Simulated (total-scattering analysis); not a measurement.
# Amorphous W: g(r) and the number of neighbours

Amorphous W at 300 K, in a periodic box of 600 atoms; classical molecular dynamics, EAM W potential (Zhou et al., Acta Mater. 49, 4005 (2001)). The density is 18.16 g/cm³. All curves are averages over 8.0 ps. How it was made: 600 atoms placed at random at 17.4 g/cm³, melted at 4990 K for 8 ps, cooled at 50 K/ps. So fast a quench leaves no time for crystals.

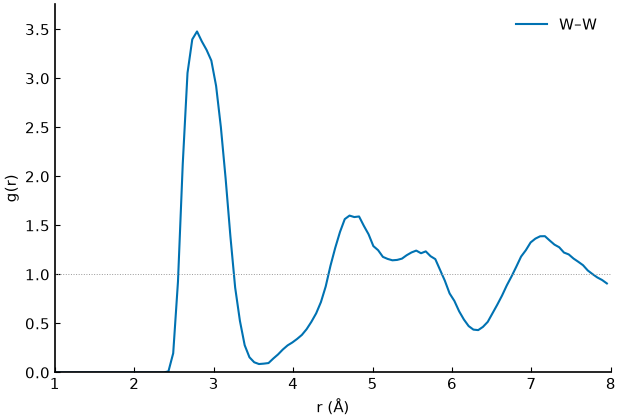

The W–W curve has its first peak at 2.77 Å and its first minimum at 3.62 Å. Counting up to there gives 12.88 W atoms around each W.

Unless a measurement is named, the values are calculated.

Run time: 2.6 min on 1 thread of Intel Xeon Platinum 8375C at 2.90GHz (Ice Lake), shared host (LAMMPS, dynamics of 64987 steps in all, W, 600 atoms).
